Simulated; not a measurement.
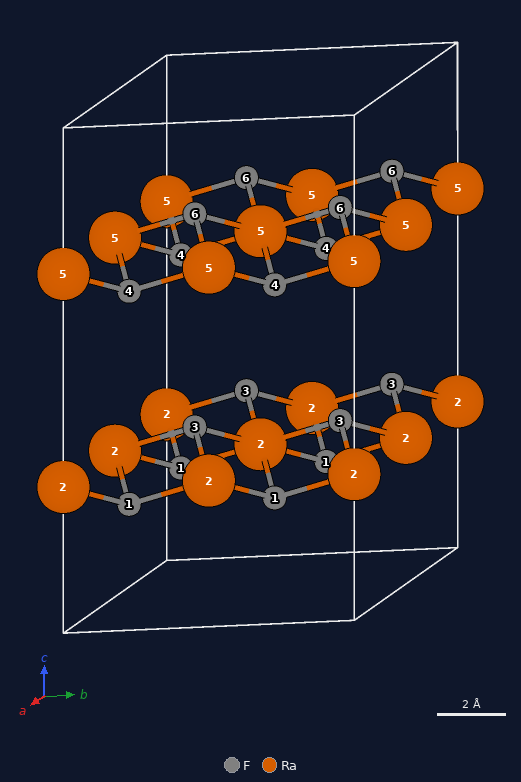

**Figure 1.** The starting structure (ball-and-stick view of the 2 × 2 repeat of the cell, with the vacuum cut short, seen slightly off an axis; atoms are numbered from 1 in the order of the input).

## Run report: RaF₂, geometry relaxation

The run: geometry relaxation of RaF₂ (slab, 6 atoms in the cell). Method and program: DFT r2SCAN, scalar-relativistic, plane waves, PAW, no spin polarisation.

It belongs to a series of runs on one base structure; here: (0 0 1) slab, atoms relaxed. Figures and captions count atoms from 1; the log counts them from 0 in places.

## Log
```
Engine: dft, aarch64-unknown-linux-gnu
Pseudopotentials: kind: paw
Pseudopotential: F, paw, valence charge 7, recommended cutoff 500 eV (meta_gga), F.paw
Pseudopotential: Ra, paw, valence charge 20, recommended cutoff 540 eV (normal), Ra.paw
Functional definition: r2SCAN
  parameter k0 = 0.174
  parameter k1 = 0.065
  parameter a1 = 4.9479
  exchange = r2scan_x(k0 = k0, k1 = k1, a1 = a1)
  correlation = r2scan_c
Crystal: 6 atoms, lattice volume = 383.042 Å³
Basis set: ecut = 600 eV, 12819 PW (Γ), exchange–correlation on 160×160×864 points (64 copies of the dense FFT grid, shifted against one another)
Bands: 41, of which v1, the nominal top of the filled ones, is band 34 counted from 1 (33 counted from 0)
Symmetry: 6 space group operations
k-points: 7 of 36 (time reversal used)
Non-local potential: F, projectors of the file, l = 0: 2, l = 1: 2, l = 2: 1
Non-local potential: Ra, projectors of the file, l = 0: 3, l = 1: 3, l = 2: 3, l = 3: 3
PAW form: soft (Blöchl's): semilocal exchange-correlation on the pseudo side does not see the compensation charge
PAW frozen core: F, regenerated for the run's functional (the file was generated under x = pbe(κ = 0.804, μ = 0.2195149727645171), c = pbe(β = 0.06672455060314922))
PAW frozen core: Ra, regenerated for the run's functional (the file was generated under x = pbe(κ = 0.804, μ = 0.2195149727645171), c = pbe(β = 0.06672455060314922))
PAW one-centre angular grid: F, 302 points (default); XC on 160 Gauss nodes
PAW one-centre angular grid: Ra, 590 points (default); XC on its mesh's 661 points in the sphere
Initial density: superposition of atomic densities (neutral atoms: chi_scale 0, normalization atom)
Initial wavefunctions: pseudopotential atomic-orbital guess
Functional: x = r2scan, c = r2scan; τ floored in thin density (d = 2e-4 eV/Å³)
SCF iter   1: F=—  HF=-33990.843765 eV  |F-HF|=—  |Δ(HF+E_count)|=         —  Δρ=6.29e-2  dr2=1.72e1  dr2_τ=9.39e-1  ethr=3.10e-3  p=0.000 e·Å  D=1.51e-13 V/Å  ΔV_dip=-0.00 eV  dr2_dipole=1.39e-8  V_vac-E_F(+/−)=8.84/8.84 eV  ⟨swp⟩=11.7  Hψ=1518  notcnv=0
efield: sawtooth ramp at fractional position 0.9800 (placed from the atoms, in the widest stretch of the axis that holds none; the zero of the levels goes with the place), width 0.0400; the density the first Hamiltonian is built on has a dipole p = 0.000 e·Å; the dipole correction subtracts the counter field D = 1.51e-13 V/Å, which shifts the + side's vacuum level by -0.00 eV against the − side's; the planar-averaged density in the ramp window peaks in size at 3.5e-7 e/Å³
preconditioner: auto → Resta (q_TF=auto, 2.045 Å⁻¹)  ε∞=1.7  [insulator: Δε(μ)=9.068 eV  Ē_g=13.606 eV  σ=0.050 eV  W_gap=1.00  n_scr=68 (ndim 8)  ℏωp=11.4 eV  f_vac=0.553  D(μ)=0.00/eV (n_scr^D=0)  ε∞_Penn≈1.7  vacuum switching on, ρ_ref=1.3e-2 e/Å³]
SCF iter   2: F=—  HF=-33985.222737 eV  |F-HF|=—  |Δ(HF+E_count)|=    5.62e0  Δρ=3.23e-2  dr2=1.76e0  dr2_τ=4.11e-1  ethr=3.10e-3  p=-0.000 e·Å  D=-4.11e-5 V/Å  ΔV_dip=0.00 eV  dr2_dipole=1.24e-8  V_vac-E_F(+/−)=5.93/5.93 eV  ⟨swp⟩=3.6  Hψ=659  notcnv=0  defer=16
SCF iter   3: F=—  HF=-33985.249568 eV  |F-HF|=—  |Δ(HF+E_count)|=   2.68e-2  Δρ=9.88e-3  dr2=4.29e-1  dr2_τ=2.94e-2  ethr=2.59e-3  p=-0.000 e·Å  D=-1.19e-5 V/Å  ΔV_dip=0.00 eV  dr2_dipole=1.54e-9  V_vac-E_F(+/−)=5.70/5.70 eV  ⟨swp⟩=2.7  Hψ=473  notcnv=0  defer=17
SCF iter   4: F=—  HF=-33985.296058 eV  |F-HF|=—  |Δ(HF+E_count)|=   4.65e-2  Δρ=1.97e-3  dr2=1.09e-2  dr2_τ=1.10e-3  ethr=6.31e-4  p=0.000 e·Å  D=1.95e-5 V/Å  ΔV_dip=-0.00 eV  dr2_dipole=2.96e-10  V_vac-E_F(+/−)=4.74/4.74 eV  ⟨swp⟩=3.9  Hψ=517  notcnv=0  defer=15
SCF iter   5: F=—  HF=-33985.306701 eV  |F-HF|=—  |Δ(HF+E_count)|=   1.06e-2  Δρ=3.14e-4  dr2=4.94e-4  dr2_τ=2.71e-5  ethr=1.60e-5  p=0.000 e·Å  D=2.40e-6 V/Å  ΔV_dip=-0.00 eV  dr2_dipole=5.13e-10  V_vac-E_F(+/−)=4.61/4.61 eV  ⟨swp⟩=3.0  Hψ=466  notcnv=0  defer=15
SCF iter   6: F=—  HF=-33985.307304 eV  |F-HF|=—  |Δ(HF+E_count)|=   6.03e-4  Δρ=2.20e-4  dr2=1.24e-4  dr2_τ=9.70e-6  ethr=7.27e-7  p=-0.000 e·Å  D=-9.33e-6 V/Å  ΔV_dip=0.00 eV  dr2_dipole=1.80e-9  V_vac-E_F(+/−)=4.58/4.58 eV  ⟨swp⟩=2.0  Hψ=473  notcnv=0  defer=15
SCF iter   7: F=-33985.307277 eV  HF=-33985.307276 eV  |F-HF|=1.11e-6  |Δ(HF+E_count)|=   2.77e-5  Δρ=3.60e-5  dr2=3.27e-6  dr2_τ=4.05e-7  ethr=1.47e-8  p=-0.000 e·Å  D=-3.90e-7 V/Å  ΔV_dip=0.00 eV  dr2_dipole=2.31e-12  V_vac-E_F(+/−)=4.58/4.58 eV  ⟨swp⟩=16.1  Hψ=2055  notcnv=0
SCF 1 converged in 7 iterations: F = -33985.307277 eV  dr2 = 3.27e-6
  greatest PAW one-centre occupation: 0.994 electrons in one spin orbital (limit 2), on the Ra atom at site 1 (counted from 0), in its partial waves of l = 2
relax step   1: F+E_penalty+E_count = -33985.30727733 eV  Δ(F+E_penalty+E_count) = +0.000e0 eV  max|allowed force component| = 5.315e-3 eV/Å  Δτ_max = 0.0000 Å  (7 SCF iters, dr2 threshold 1.00e-5 eV, accepted)
Initial density: handed on by an earlier stage of this run
Initial wavefunctions: those handed on with the density
iter 1 solved again at ethr=4.80e-9 eV; its pass at ethr=3.10e-3 eV (dr2=3.26e-6 eV) is discarded
SCF iter   1: F=—  HF=-33985.307276 eV  |F-HF|=—  |Δ(HF+E_count)|=         —  Δρ=3.60e-5  dr2=3.26e-6  dr2_τ=4.05e-7  ethr=4.80e-9  p=-0.000 e·Å  D=-3.90e-7 V/Å  ΔV_dip=0.00 eV  dr2_dipole=3.18e-12  V_vac-E_F(+/−)=4.58/4.58 eV  ⟨swp⟩=1.0  Hψ=742  notcnv=0
efield: sawtooth ramp at fractional position 0.9800 (handed on by an earlier solve), width 0.0400; the density the first Hamiltonian is built on has a dipole p = -0.000 e·Å; the dipole correction subtracts the counter field D = -3.90e-7 V/Å, which shifts the + side's vacuum level by +0.00 eV against the − side's; the planar-averaged density in the ramp window peaks in size at 2.6e-7 e/Å³
preconditioner: auto → Resta (q_TF=auto, 2.045 Å⁻¹)  ε∞=1.7  [insulator: Δε(μ)=6.163 eV  Ē_g=14.558 eV  σ=0.050 eV  W_gap=1.00  n_scr=68 (ndim 8)  ℏωp=12.6 eV  f_vac=0.662  D(μ)=0.00/eV (n_scr^D=0)  ε∞_Penn≈1.7  vacuum switching on, ρ_ref=1.5e-2 e/Å³]
SCF iter   2: F=—  HF=-33985.307278 eV  |F-HF|=—  |Δ(HF+E_count)|=   1.30e-6  Δρ=1.91e-5  dr2=5.34e-7  dr2_τ=1.24e-7  ethr=4.80e-9  p=-0.000 e·Å  D=-7.99e-7 V/Å  ΔV_dip=0.00 eV  dr2_dipole=3.22e-12  V_vac-E_F(+/−)=4.58/4.58 eV  ⟨swp⟩=2.0  Hψ=424  notcnv=0
SCF iter   3: F=—  HF=-33985.307278 eV  |F-HF|=—  |Δ(HF+E_count)|=   6.85e-7  Δρ=8.47e-6  dr2=1.71e-7  dr2_τ=2.37e-8  ethr=1.47e-10  p=-0.000 e·Å  D=-1.85e-7 V/Å  ΔV_dip=0.00 eV  dr2_dipole=4.53e-15  V_vac-E_F(+/−)=4.58/4.58 eV  ⟨swp⟩=8.0  Hψ=1235  notcnv=0
SCF iter   4: F=-33985.307279 eV  HF=-33985.307279 eV  |F-HF|=3.81e-9  |Δ(HF+E_count)|=   3.35e-7  Δρ=8.15e-7  dr2=1.54e-9  dr2_τ=2.41e-10  ethr=1.47e-10  p=0.000 e·Å  D=9.79e-8 V/Å  ΔV_dip=-0.00 eV  dr2_dipole=3.98e-14  V_vac-E_F(+/−)=4.58/4.58 eV  ⟨swp⟩=6.4  Hψ=1133  notcnv=0
SCF 2 converged in 4 iterations: F = -33985.307279 eV  dr2 = 1.54e-9
relax step   2: F+E_penalty+E_count = -33985.30727854 eV  Δ(F+E_penalty+E_count) = -1.215e-6 eV  max|allowed force component| = 5.212e-3 eV/Å  Δτ_max = 0.0000 Å  (4 SCF iters, accepted)
iter 1 solved again at ethr=2.24e-12 eV; its pass at ethr=3.10e-3 eV (dr2=1.52e-9 eV) is discarded
SCF iter   1: F=—  HF=-33985.307279 eV  |F-HF|=—  |Δ(HF+E_count)|=         —  Δρ=8.15e-7  dr2=1.53e-9  dr2_τ=2.41e-10  ethr=2.24e-12  p=0.000 e·Å  D=9.79e-8 V/Å  ΔV_dip=-0.00 eV  dr2_dipole=3.99e-14  V_vac-E_F(+/−)=4.58/4.58 eV  ⟨swp⟩=2.3  Hψ=1167  notcnv=0
efield: sawtooth ramp at fractional position 0.9800 (kept from the solve that this one continues, or follows in the run), width 0.0400; the density the first Hamiltonian is built on has a dipole p = 0.000 e·Å; the dipole correction subtracts the counter field D = 9.79e-8 V/Å, which shifts the + side's vacuum level by -0.00 eV against the − side's; the planar-averaged density in the ramp window peaks in size at 2.5e-7 e/Å³
preconditioner: auto → Resta (q_TF=auto, 2.045 Å⁻¹)  ε∞=1.7  [insulator: Δε(μ)=6.161 eV  Ē_g=14.556 eV  σ=0.050 eV  W_gap=1.00  n_scr=68 (ndim 8)  ℏωp=12.6 eV  f_vac=0.663  D(μ)=0.00/eV (n_scr^D=0)  ε∞_Penn≈1.7  vacuum switching on, ρ_ref=1.5e-2 e/Å³]
SCF iter   2: F=-33985.307279 eV  HF=-33985.307279 eV  |F-HF|=1.51e-9  |Δ(HF+E_count)|=   2.71e-9  Δρ=4.10e-7  dr2=4.17e-10  dr2_τ=6.67e-11  ethr=2.24e-12  p=0.000 e·Å  D=3.23e-8 V/Å  ΔV_dip=-0.00 eV  dr2_dipole=4.17e-15  V_vac-E_F(+/−)=4.58/4.58 eV  ⟨swp⟩=4.3  Hψ=835  notcnv=0
SCF 3 converged in 2 iterations: F = -33985.307279 eV  dr2 = 4.17e-10
```

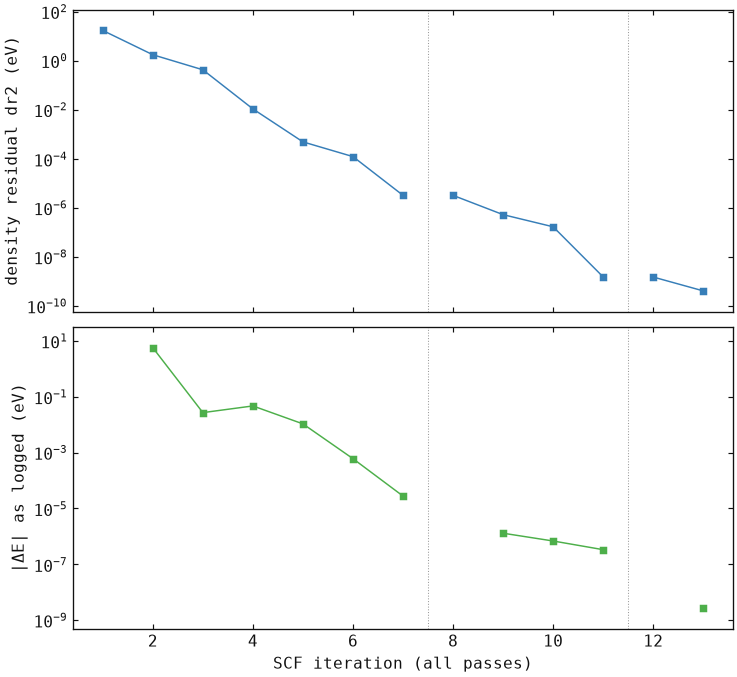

**Figure 2.** Convergence of the self-consistent field: density residual dr2 and size of the energy change against the SCF iteration. Dotted lines part the SCF passes that the log prints in full.

```
SCF converged after 2 iterations
Free energy (F): -33985.307279 eV
Harris-Foulkes:  -33985.307279 eV  (|F-HF|=1.51e-9)
Internal energy: -33985.307279 eV  (E = F + TS)
E sigma→0 (E₀):  -33985.307279 eV
Fermi energy:    -0.436797 eV
Dipole field:    D = -0.000000 V/Å  (p = -0.000000 e·Å, saw-weighted, corrected)
Work function:   Φ+ = 4.5762 eV   Φ− = 4.5762 eV
Levels:          The Fermi level and band energies are counted from a zero that moves with the ramp; work functions are not
--- Per-component energies (eV) ---
  E_band       = -1804.357907
  E_kinetic    = 1486.309706
  E_local      = -37358.257633  (includes V_loc(G=0)·N_el)
  E_nonlocal   = 1255.655070
  E_hartree    = 17394.796337
  E_xc         = -1493.819730
  E_vxc        = -910.748479  (∫ρ·V_xc dr)
  E_paw        = -23711.002672  (= ΣΔE_a)
  E_vpaw       = -1130.606645  (= ΣTr[D̂ρ^β])
  E_aug_tail   = 0.000753  (compensation charges beyond the density's cutoff)
  E_vtau       = 63.698099  (kinetic-family band-sum trace: ∫τ·v_τ [+ j·A + Jᵃ·Aᵃ] dr)
  E_efield     = 0.000000  (sawtooth field / dipole correction)
  E_vefield    = 0.000000  (∫n·V_field dr)
  E_ewald      = 8440.384557
  E_core_change = 0.626334  (= ΣΔE_core)
  E_smearing   = -0.000000  (= −TS)
  E_closure    = 0.000000  (closes the sum)
  Σ components = -33985.307279   (vs F -33985.307279, Δ=0.00e0)
--- Forces (eV/Å), atoms counted from 1 ---
  atom   1  F     -0.00000000    -0.00000000     0.00520881
  atom   2  Ra    -0.00000000     0.00000000    -0.00065294
  atom   3  F      0.00000000     0.00000000    -0.00194531
  atom   4  F     -0.00000000     0.00000000     0.00194550
  atom   5  Ra     0.00000000    -0.00000000     0.00065288
  atom   6  F      0.00000000     0.00000000    -0.00520876
  max |Σ_I F_I| component: 1.85e-7 eV/Å
--- Band table (eV; the first three rows and the last of 7) ---
  k-point 0: bands = ["-63.6444", "-63.6444", "-63.6253", "-63.6253", "-63.6253", "-63.6253", "-63.5737", "-63.5737", "-63.5737", "-63.5737", "-29.2732", "-29.2732", "-23.7275", "-23.7273", "-23.6556", "-23.6555", "-10.6315", "-10.6284", "-10.3890", "-10.3890", "-10.3889", "-10.3889", "-4.8442", "-4.8442", "-4.8435", "-4.8435", "-4.4193", "-4.4018", "-3.9824", "-3.9611", "-3.6398", "-3.6398", "-3.6387", "-3.6387", "2.6436", "3.2637", "3.9588", "4.6852", "4.8578", "6.0990", "6.1562"]
  k-point 1: bands = ["-63.6444", "-63.6444", "-63.6253", "-63.6253", "-63.6253", "-63.6253", "-63.5737", "-63.5737", "-63.5736", "-63.5736", "-29.2440", "-29.2440", "-23.7333", "-23.7332", "-23.7037", "-23.7036", "-10.6939", "-10.6910", "-10.4801", "-10.4799", "-10.4185", "-10.4184", "-4.6979", "-4.6971", "-4.5963", "-4.5951", "-4.4532", "-4.4465", "-3.9853", "-3.9675", "-3.7048", "-3.6942", "-3.6264", "-3.6252", "3.0342", "3.6539", "4.1769", "4.9082", "5.1799", "5.7139", "6.0333"]
  k-point 2: bands = ["-63.6443", "-63.6443", "-63.6254", "-63.6254", "-63.6253", "-63.6253", "-63.5737", "-63.5737", "-63.5735", "-63.5735", "-29.1840", "-29.1840", "-23.8160", "-23.8160", "-23.7304", "-23.7303", "-10.8493", "-10.8469", "-10.6495", "-10.6493", "-10.4269", "-10.4265", "-4.6203", "-4.6143", "-4.4455", "-4.4439", "-4.1222", "-4.1152", "-3.9416", "-3.9303", "-3.7239", "-3.7135", "-3.5692", "-3.5679", "3.8727", "4.4401", "4.5925", "5.0866", "5.4663", "5.9959", "6.1761"]
  k-point 6: bands = ["-63.6443", "-63.6443", "-63.6254", "-63.6254", "-63.6254", "-63.6254", "-63.5736", "-63.5736", "-63.5736", "-63.5736", "-29.1378", "-29.1378", "-23.8160", "-23.8160", "-23.8146", "-23.8146", "-10.8238", "-10.8213", "-10.6804", "-10.6804", "-10.6802", "-10.6802", "-4.5609", "-4.5580", "-3.9948", "-3.9948", "-3.9903", "-3.9903", "-3.7801", "-3.7801", "-3.7792", "-3.7779", "-3.7744", "-3.7744", "4.8581", "5.1726", "5.1726", "5.2260", "5.2260", "5.4521", "7.0639"]
--- Relaxed structure (2 steps of the walk, 2 accepted, 0 SCFs on fresh bases) ---
  F+E_penalty+E_count = -33985.30727854 eV   max|allowed force component| = 5.212e-3 eV/Å
  atoms:
    - { symbol: F, position: [0.6666666666666665, 0.33333333333333326, 0.3201134319] }
    - { symbol: Ra, position: [0.0, 0.0, 0.36115985819999996] }
    - { symbol: F, position: [0.3333333333333332, 0.6666666666666665, 0.40220628459999996] }
    - { symbol: F, position: [0.6666666666666665, 0.33333333333333326, 0.5977937153999999] }
    - { symbol: Ra, position: [0.0, 0.0, 0.6388401417999999] }
    - { symbol: F, position: [0.3333333333333332, 0.6666666666666665, 0.6798865681] }
```

## Trajectory as extended XYZ (Å, eV, eV/Å), 2 frames, from step=1 to step=2
```
6
Lattice="4.3449 0.0000 0.0000 -2.1724 3.7628 0.0000 0.0000 0.0000 23.4292" Properties=species:S:1:pos:R:3:forces:R:3 step=1 energy=-33985.30728
F     2.1724    1.2543    7.5000    0.0000   0.0000   0.0053
Ra    0.0000    0.0000    8.4617    0.0000   0.0000  -0.0005
F     0.0000    2.5085    9.4234    0.0000   0.0000  -0.0022
F     2.1724    1.2543   14.0058    0.0000   0.0000   0.0022
Ra    0.0000    0.0000   14.9675    0.0000   0.0000   0.0005
F     0.0000    2.5085   15.9292    0.0000   0.0000  -0.0053
6
Lattice="4.3449 0.0000 0.0000 -2.1724 3.7628 0.0000 0.0000 0.0000 23.4292" Properties=species:S:1:pos:R:3:forces:R:3 step=2 energy=-33985.30728
F     2.1724    1.2543    7.5000    0.0000   0.0000   0.0052
Ra    0.0000    0.0000    8.4617    0.0000   0.0000  -0.0006
F     0.0000    2.5085    9.4234    0.0000   0.0000  -0.0020
F     2.1724    1.2543   14.0058    0.0000   0.0000   0.0020
Ra    0.0000    0.0000   14.9675    0.0000   0.0000   0.0006
F     0.0000    2.5085   15.9292    0.0000   0.0000  -0.0052
```

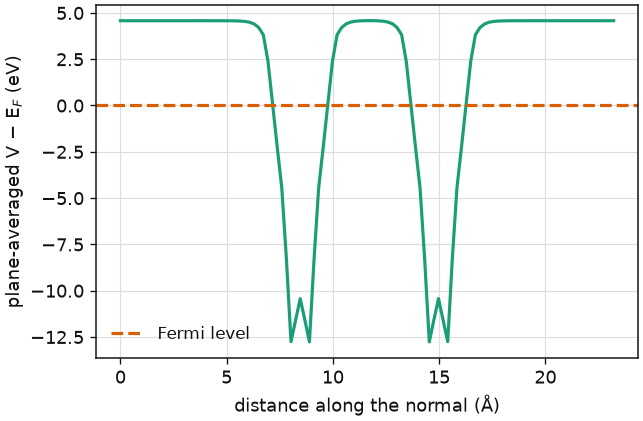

**Figure 3.** Plane average of the electrostatic potential energy of an electron across the cell, from the Fermi level. The vacuum level lies 4.58 eV above the Fermi level.

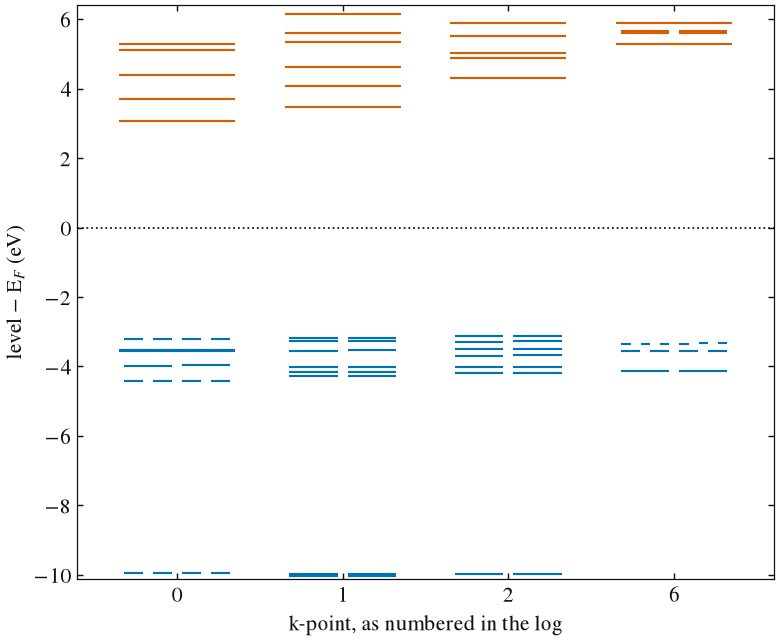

**Figure 4.** Kohn–Sham levels near the Fermi level (dotted) at the few k-points that the log prints; levels within 0.02 eV of each other stand side by side. Among these points the highest filled and lowest empty levels are 6.21 eV apart; the gap on the full mesh, 6.16 eV, has an edge at a point that isn't printed.

This output came from the following input.

## The input
```yaml
crystal:
  lattice:
    - [4.3448920889, 0.0, 0.0]
    - [-2.1724460445, 3.7627869257, 0.0]
    - [0.0, 0.0, 23.4291949466]
  atoms:
    - { symbol: F, position: [0.6666666667, 0.3333333333, 0.3201134319] }
    - { symbol: Ra, position: [0.0, 0.0, 0.3611598582] }
    - { symbol: F, position: [0.3333333333, 0.6666666667, 0.4022062846] }
    - { symbol: F, position: [0.6666666667, 0.3333333333, 0.5977937154] }
    - { symbol: Ra, position: [0.0, 0.0, 0.6388401418] }
    - { symbol: F, position: [0.3333333333, 0.6666666667, 0.6798865681] }
basis:
  ecutwfc: 600
  ecutrho_ratio: 5
kpoints:
  mp_grid: { grid: [6, 6, 1] }
hamiltonian:
  xc: r2scan
scf:
  occupations: { method: gaussian, width: 0.05 }
output:
  forces: true
  eigenvalues: true
relax:
  adjacent_minimum: "off"
  f_tol: 0.02
  max_steps: 60
efield:
  axis: 3
  dipole_correction: true
  ramp_width: 0.04
```

Run as:
```bash
dft run input.yaml --threads 2 --pin off --max-ram 4096MiB --backend cpu --events-out ev --progress --plain --runs-dir out
```

## Summary

```tsv
quantity	value
outcome	converged
electrons treated	68
free energy	−33985.3073 eV
vacuum level above the Fermi level, top face	4.58 eV
vacuum level above the Fermi level, bottom face	4.58 eV
Fermi energy	−0.437 eV
gap on the k-point mesh	6.16 eV
final volume	383.04 Å³
vacuum level above the Fermi level (upper face)	4.58 eV
largest force (length of the vector) at the end	0.005 eV/Å
hardware	2 threads of Arm Neoverse V1, 24 GiB of memory available, shared host
wall time	52 s (CPU time 1.7 min)
peak memory	2.4 GiB
```

Spin–orbit coupling is left out, which matters for Ra.
